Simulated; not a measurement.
```xyz
10
charge 0, multiplicity 1
N    -0.5465    1.7408   -0.4193
B    -0.6380    0.5229    0.1869
B    -0.7379   -0.8464    0.8785
Al    0.9091   -1.3732   -0.3380
H     0.2803    2.0863   -0.8789
H    -1.3345    2.3661   -0.4816
H    -0.5160   -1.0783    2.0283
H    -1.0101   -1.8049    0.1381
H     0.9267   -1.0721   -1.9051
H     1.9793   -2.3826    0.2602
```

Work out the structure from the coordinates.

Formula AlB₂H₆N. The point group is C1. Coordination, clear cases only: 1 N trigonal planar; 1 B linear; 1 Al trigonal planar.

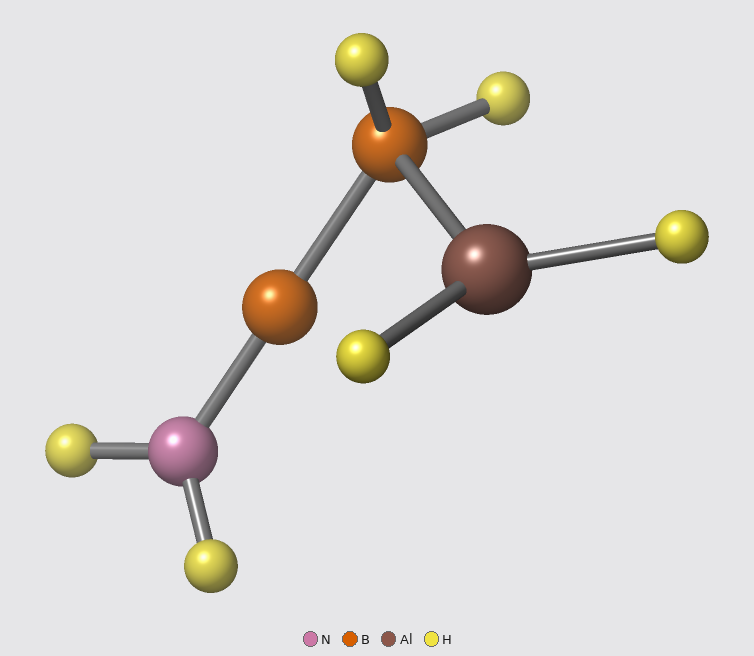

Simulated data, not a measurement (program: the program).

The PBE-D4/def2-TZVPP run behind this (10 atoms in its input) took 2.6 s on 2 threads of Intel Xeon Platinum 8259CL. The host was shared, so the time is rough. The program was a development build.
